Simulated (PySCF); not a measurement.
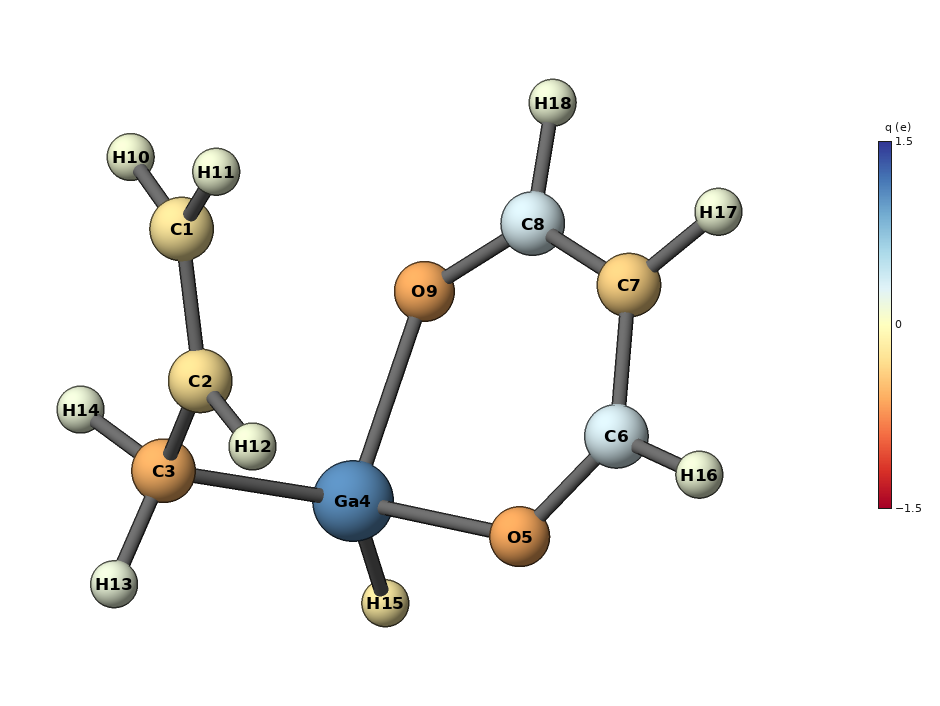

Atoms are coloured by their Mulliken charges. Computed geometry: PBE0-D3(BJ)/def2-SVP optimisation. No frequency run is at hand to confirm it as a minimum. Method: PBE0/pcSseg-1 in acetonitrile (IEF-PCM) (PySCF 2.14.0).

Give the Mulliken charges atom by atom.

```tsv
atom	value (e)
C1	−0.22
C2	−0.26
C3	−0.56
Ga4	1.04
O5	−0.60
C6	0.32
C7	−0.36
C8	0.33
O9	−0.60
H10	0.12
H11	0.12
H12	0.12
H13	0.16
H14	0.15
H15	−0.17
H16	0.14
H17	0.13
H18	0.14
```

Mulliken values depend strongly on the basis set and can even reverse the polarity of a bond.

The PBE0/pcSseg-1 NMR shielding run behind this (18 atoms in its input) needed 54 s of wall time on one thread of Arm Neoverse V2, with a peak memory of 1.2 GiB. The host was shared, so the time is rough.
